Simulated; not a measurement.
SiO3: single-point calculation

- system: SiO3 (Pm-3m, 4 atoms in the cell)
- method: DFT PBE, scalar-relativistic, plane waves, PAW, spin-polarised

The structure was made by swapping elements on the sites of another compound; it need not be a known phase. It belongs to a series of runs on one base structure; here: ReO3 type (Pm-3m, No. 221). Figures and captions count atoms from 1; the log counts them from 0 in places.

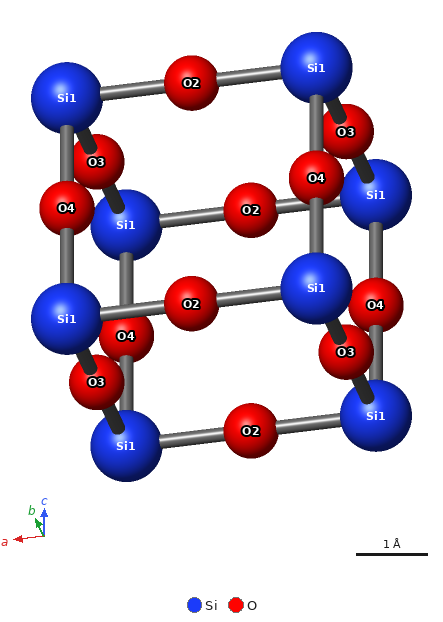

**Figure 1.** The structure (ball-and-stick view of the cell of the calculation, seen at an oblique angle; atoms are numbered from 1 in the order of the input). Near neighbours in the crystal (not all of them lie inside the picture): Si has 6 O at 1.81 Å; O has 2 Si at 1.81 Å.

### Input file
```yaml
crystal:
  lattice:
    - [3.6192457072, 0.0, 0.0]
    - [0.0, 3.6192457072, 0.0]
    - [0.0, 0.0, 3.6192457072]
  atoms:
    - { symbol: Si, position: [0.0, 0.0, 0.0] }
    - { symbol: O, position: [0.5, 0.0, 0.0], spin: 1.0 }
    - { symbol: O, position: [0.0, 0.5, 0.0], spin: 1.0 }
    - { symbol: O, position: [0.0, 0.0, 0.5], spin: 1.0 }
basis:
  ecutwfc: 420
kpoints:
  mp_grid: { grid: [6, 6, 6] }
hamiltonian:
  xc: pbe
scf:
  occupations: { method: gaussian, width: 0.1 }
  lower_state_search: "off"
output:
  forces: true
  stress: true
  eigenvalues: true
  populations: true
magnetization:
  spin_polarized: true
```

Launch command:
```bash
dft run input.yaml --threads 1 --pin off --max-ram 2560MiB --backend cpu --events-out ev --progress --plain --runs-dir out
```

### What the program printed
```
Engine: dft, x86_64-unknown-linux-gnu
Pseudopotentials: kind: paw
Pseudopotential: Si, paw, valence charge 4, recommended cutoff 420 eV (normal), Si.paw
Pseudopotential: O, paw, valence charge 6, recommended cutoff 420 eV (normal), O.paw
Functional definition: PBE
  parameter kappa = 0.804
  parameter beta = 0.06672455060314922
  exchange = pbe_x(kappa = kappa, mu = beta*pi^2/3)
  correlation = pbe_c(beta = beta)
Crystal: 4 atoms, lattice volume = 47.408 Å³
Basis set: ecut = 420 eV, 925 PW (Γ), exchange–correlation on 50×50×50 points (8 copies of the dense FFT grid, shifted against one another)
Bands: 17, of which v1, the nominal top of the filled ones, is band 11 counted from 1 (10 counted from 0)
Symmetry: 48 space group operations
Space group: Pm-3m (ITA 221), of the structure as read, at distance tolerance 3.6e-5 Å
Magnetic group: BNS 221.92 (UNI 1594), of the structure as read, at distance tolerance 3.6e-5 Å
k-points: 20 of 216
Non-local potential: Si, projectors of the file, l = 0: 2, l = 1: 2, l = 2: 2
Non-local potential: O, projectors of the file, l = 0: 2, l = 1: 2, l = 2: 1
PAW form: soft (Blöchl's): semilocal exchange-correlation on the pseudo side does not see the compensation charge
PAW one-centre angular grid: Si, 110 points (default); XC on 64 Gauss nodes
PAW one-centre angular grid: O, 110 points (default); XC on 64 Gauss nodes
Initial density: superposition of atomic densities (chi_scale 0.1, normalization cell, long waves kept (reshape's long-wave potential 0.00 eV rms))
Starting moments: Σ|m| = 3 μB on 3 of 4 sites
Initial wavefunctions: pseudopotential atomic-orbital guess
Functional: x = pbe(κ = 0.804, μ = 0.2195149727645171), c = pbe(β = 0.06672455060314922)
SCF iter   1: F=—  HF=-2336.316345 eV  |F-HF|=—  |Δ(HF+E_count)|=         —  Δρ=5.55e-2 (↑3.19e-2 ↓5.55e-2)  dr2=2.27e0  dr2_m=2.85e-1  M=2.000 μB ∫|m|=2.124 μB  β_m=0.30  ethr=3.10e-3  ⟨swp⟩=5.9  Hψ=3809  notcnv=0
preconditioner: auto → none  [metal: Δε(μ)=0.013 eV  Ē_g=17.292 eV  σ=0.100 eV  W_gap=0.07  n_scr=6 (ndim 8)  ℏωp=25.3 eV  f_vac=0.071  D(μ)=2.64/eV (n_scr^D=26)  sad-step TF]
SCF iter   2: F=—  HF=-2335.978469 eV  |F-HF|=—  |Δ(HF+E_count)|=   3.38e-1  Δρ=3.54e-2 (↑2.06e-2 ↓3.54e-2)  dr2=8.16e-1  dr2_m=1.48e-1  M=2.000 μB ∫|m|=2.118 μB  β_m=0.30  ethr=3.10e-3  ⟨swp⟩=2.8  Hψ=1532  notcnv=0  defer=41
SCF iter   3: F=—  HF=-2335.842577 eV  |F-HF|=—  |Δ(HF+E_count)|=   1.36e-1  Δρ=1.67e-2 (↑1.67e-2 ↓1.61e-2)  dr2=6.58e-2  dr2_m=7.89e-2  M=2.000 μB ∫|m|=2.114 μB  β_m=0.30  ethr=3.10e-3  ⟨swp⟩=2.0  Hψ=1149  notcnv=0  defer=41
SCF iter   4: F=—  HF=-2335.874831 eV  |F-HF|=—  |Δ(HF+E_count)|=   3.23e-2  Δρ=1.00e-2 (↑1.00e-2 ↓9.27e-3)  dr2=7.91e-4  dr2_m=4.02e-2  M=2.000 μB ∫|m|=2.110 μB  β_m=0.30  ethr=2.99e-4  ⟨swp⟩=2.6  Hψ=1316  notcnv=0  defer=43
SCF iter   5: F=—  HF=-2335.887650 eV  |F-HF|=—  |Δ(HF+E_count)|=   1.28e-2  Δρ=7.24e-3 (↑7.24e-3 ↓6.79e-3)  dr2=1.88e-4  dr2_m=2.13e-2  M=2.000 μB ∫|m|=2.108 μB  β_m=0.30  ethr=3.59e-6  ⟨swp⟩=2.1  Hψ=1134  notcnv=0  defer=43
SCF iter   6: F=—  HF=-2335.894225 eV  |F-HF|=—  |Δ(HF+E_count)|=   6.58e-3  Δρ=5.12e-3 (↑5.10e-3 ↓5.12e-3)  dr2=2.93e-6  dr2_m=1.13e-2  M=2.000 μB ∫|m|=2.105 μB  β_m=0.30  ethr=8.53e-7  ⟨swp⟩=2.0  Hψ=1113  notcnv=0  defer=43
Mixer restart at iter 6: flushing history
spin-set hold released at iteration 6 (site moments contracting): the magnetisation degrees of freedom join the quasi-Newton model from the next iteration; the mixer history was flushed
SCF iter   7: F=—  HF=-2335.897639 eV  |F-HF|=—  |Δ(HF+E_count)|=   3.41e-3  Δρ=3.78e-3 (↑3.70e-3 ↓3.78e-3)  dr2=1.50e-6  dr2_m=6.08e-3  M=2.000 μB ∫|m|=2.104 μB  β_m=0.65  ethr=1.33e-8  ⟨swp⟩=3.2  Hψ=1493  notcnv=0  defer=43
SCF iter   8: F=—  HF=-2335.901589 eV  |F-HF|=—  |Δ(HF+E_count)|=   3.95e-3  Δρ=1.78e-4 (↑1.26e-4 ↓1.78e-4)  dr2=1.65e-6  dr2_m=9.52e-6  M=2.000 μB ∫|m|=2.099 μB  β_m=0.82  ethr=6.81e-9  ⟨swp⟩=4.2  Hψ=1794  notcnv=0  defer=43
SCF iter   9: F=—  HF=-2335.902183 eV  |F-HF|=—  |Δ(HF+E_count)|=   5.93e-4  Δρ=5.48e-5 (↑4.75e-5 ↓5.48e-5)  dr2=1.50e-6  dr2_m=6.03e-7  M=2.000 μB ∫|m|=2.098 μB  β_m=0.84  ethr=6.81e-9  ⟨swp⟩=2.5  Hψ=1146  notcnv=0  defer=43
SCF iter  10: F=—  HF=-2335.902183 eV  |F-HF|=—  |Δ(HF+E_count)|=   6.99e-7  Δρ=4.06e-5 (↑4.06e-5 ↓2.69e-5)  dr2=1.36e-6  dr2_m=4.14e-8  M=2.000 μB ∫|m|=2.098 μB  β_m=0.67  ethr=6.81e-9  ⟨swp⟩=2.0  Hψ=1086  notcnv=0  defer=43
SCF iter  11: F=—  HF=-2335.902183 eV  |F-HF|=—  |Δ(HF+E_count)|=   3.49e-7  Δρ=1.71e-5 (↑1.71e-5 ↓9.89e-6)  dr2=2.15e-7  dr2_m=1.02e-8  M=2.000 μB ∫|m|=2.098 μB  β_m=0.84  ethr=6.20e-9  ⟨swp⟩=2.5  Hψ=1002  notcnv=0  defer=43
SCF iter  12: F=-2335.902183 eV  HF=-2335.902183 eV  |F-HF|=8.11e-9  |Δ(HF+E_count)|=   5.83e-8  Δρ=4.01e-6 (↑4.01e-6 ↓1.87e-6)  dr2=1.01e-8  dr2_m=7.48e-10  M=2.000 μB ∫|m|=2.098 μB  ethr=4.55e-10  ⟨swp⟩=9.8  Hψ=3000  notcnv=0
SCF 1 converged in 12 iterations: F = -2335.902183 eV  dr2 = 1.01e-8
  greatest PAW one-centre occupation: 0.870 electrons in one spin orbital (limit 2), on the O atom at site 1 (counted from 0), in its partial waves of l = 0
```

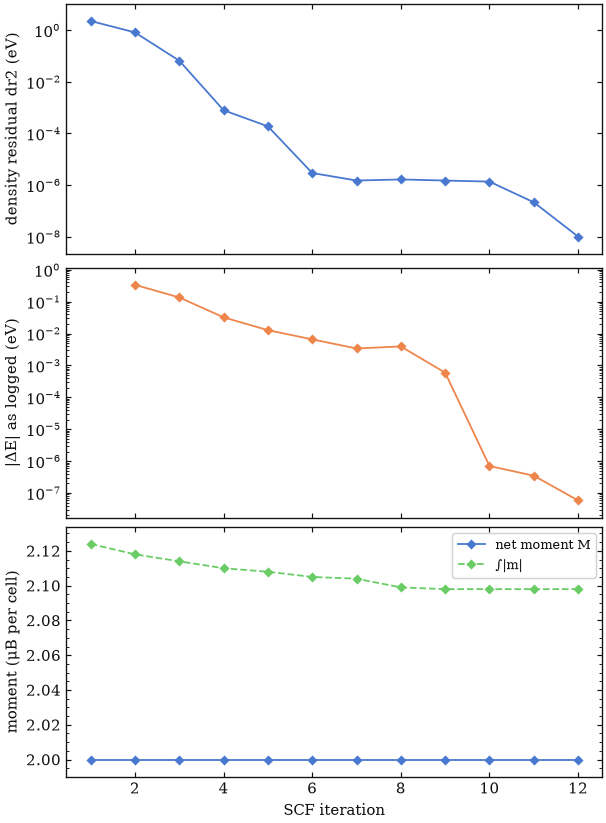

**Figure 2.** Convergence of the self-consistent field: density residual dr2, size of the energy change and magnetic moment against the SCF iteration. The residual falls almost steadily, with no more than small rises. The net moment stays at 2.0 μB per cell.

```
SCF converged after 12 iterations
Magnetization: 1.9996 μB (11.9998 up, 10.0002 down)
Absolute magnetization: 2.0982 μB (∫|ρ↑−ρ↓|, with the PAW one-centre terms)
Spin contamination: 0.0068 ħ² per cell (⟨S²⟩ above its minimum at these occupations)
Per-site moments (μB) at R_I (Å): [(-0.019123606198619632, 0.7464694271100001), (0.5818528189044222, 0.7464694271100001), (0.5818528189044216, 0.7464694271100001), (0.5818528189044218, 0.7464694271100001)]
Free energy (F): -2335.902183 eV
Harris-Foulkes:  -2335.902183 eV  (|F-HF|=8.11e-9)
Internal energy: -2335.889755 eV  (E = F + TS)
E sigma→0 (E₀):  -2335.895969 eV
Entropy (-TS):   -0.012428 eV (-3.107 meV/atom)
Fermi energy:    2.959883 eV
--- Per-component energies (eV) ---
  E_band       = -93.101729
  E_kinetic    = 563.002083
  E_local      = -1267.539943  (includes V_loc(G=0)·N_el)
  E_nonlocal   = 165.865173
  E_hartree    = 439.544242
  E_xc         = -272.755036
  E_vxc        = -324.479038  (∫ρ·V_xc dr)
  E_paw        = -986.336903  (= ΣΔE_a)
  E_vpaw       = -109.049185  (= ΣTr[D̂ρ^β])
  E_aug_tail   = 0.007321  (compensation charges beyond the density's cutoff)
  E_ewald      = -977.676692
  E_smearing   = -0.012428  (= −TS)
  E_closure    = 0.000000  (closes the sum)
  Σ components = -2335.902183   (vs F -2335.902183, Δ=0.00e0)
--- Forces (eV/Å), atoms counted from 1 ---
  atom   1  Si    -0.00000000     0.00000000     0.00000000
  atom   2  O      0.00000000    -0.00000000     0.00000000
  atom   3  O      0.00000000     0.00000000     0.00000000
  atom   4  O      0.00000000    -0.00000000    -0.00000000
  max |Σ_I F_I| component: 1.59e-29 eV/Å
--- Stress (GPa, compression-positive) ---
      -16.930101       0.000000       0.000000
        0.000000     -16.930101       0.000000
        0.000000       0.000000     -16.930101
  P = ⅓ Tr σ = -16.9301 GPa (-169.301 kbar)
--- Band table (eV; the first three rows and the last of 40) ---
  k-point 0 ↑: bands = ["-17.1332", "-14.0577", "-14.0577", "-3.7184", "-3.7184", "-3.7184", "1.5630", "1.5630", "1.5630", "1.7652", "1.7652", "1.7652", "6.8315", "11.2296", "16.3834", "16.3834", "16.3834"]
  k-point 1 ↑: bands = ["-16.9897", "-14.2654", "-14.0496", "-3.6193", "-3.6193", "-3.5950", "1.2695", "1.3892", "1.3892", "1.4784", "1.7095", "1.7095", "7.5830", "11.6822", "16.5027", "16.7411", "16.7411"]
  k-point 2 ↑: bands = ["-16.6161", "-14.7652", "-14.0333", "-3.3966", "-3.3966", "-3.2847", "0.3727", "0.9261", "0.9261", "1.3161", "1.7027", "1.7027", "9.2203", "12.8262", "16.2330", "16.7649", "17.4795"]
  k-point 19 ↓: bands = ["-13.9575", "-13.9575", "-13.9575", "-7.5030", "-0.3052", "-0.3052", "-0.3052", "0.4934", "0.4934", "4.2471", "4.2471", "4.2471", "12.6609", "12.6609", "12.6609", "13.3704", "16.4701"]
--- Löwdin populations: 4 sites ---
  site symbol       q [e]    m [muB]
     0     Si      2.3321    -0.0718
     1      O      6.4837     0.6977
     2      O      6.4837     0.6977
     3      O      6.4837     0.6977
  spilling = 0.009859 (of n_electrons = 22.000000)
```

### File populations.tsv
```
# site	symbol	l	j	q_up	q_dn
# orbitals = lowdin
# n_electrons = 22.000000
# spilling = 0.009859
0	Si	0_3S	-	0.356923	0.376551
0	Si	1_3P	-	0.773216	0.825372
1	O	0_2S	-	0.860634	0.849677
1	O	1_2P	-	2.730034	2.043332
2	O	0_2S	-	0.860634	0.849677
2	O	1_2P	-	2.730034	2.043332
3	O	0_2S	-	0.860634	0.849677
3	O	1_2P	-	2.730034	2.043332
```

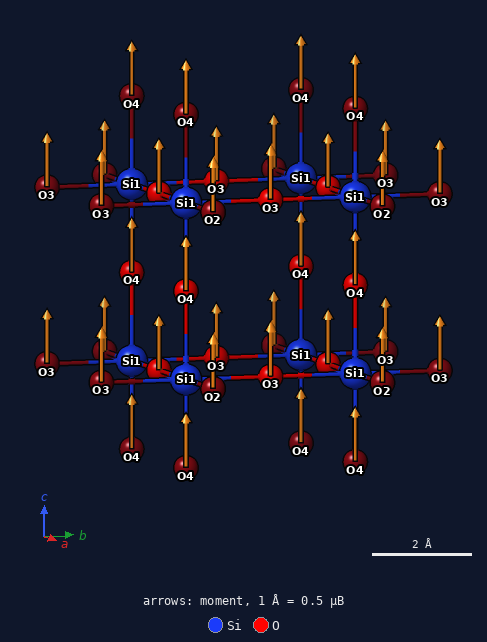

**Figure 3.** Magnetic moments of the sites as orange arrows (ball-and-stick view of the cell of the calculation, seen slightly off an axis; neighbours outside the cell are drawn fainter; atoms are numbered from 1 in the order of the input); small moments hardly show. The run is collinear, so the axis drawn is arbitrary. Site moments: all 3 O atoms (0.58 μB). They are counted near the atoms and needn't add up to the moment of the cell.

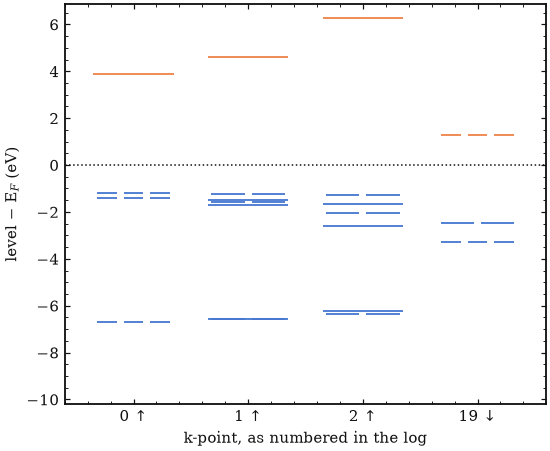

**Figure 4.** Kohn–Sham levels near the Fermi level (dotted) at the few k-points that the log prints; levels within 0.02 eV of each other stand side by side. The system is metallic on the full mesh.

### Summary

- outcome: converged
- space group (tolerance 0.01 Å): Pm-3m (221)
- electrons treated: 22
- free energy: −2335.9022 eV
- Fermi energy: 2.960 eV
- gap on the k-point mesh: none (metallic)
- net moment of the cell: 2.00 μB
- integrated absolute moment: 2.10 μB
- pressure: −16.93 GPa
- largest force (length of the vector): under 0.001 eV/Å
- hardware: 1 thread of Intel Xeon @ 2.90GHz (Ice Lake), 192 GiB of memory available, shared host
- wall time: 2.8 s
- peak memory: 0.34 GiB

### Notes

The cell is under a tension of 16.9 GPa at this level, so it is not at its equilibrium volume.
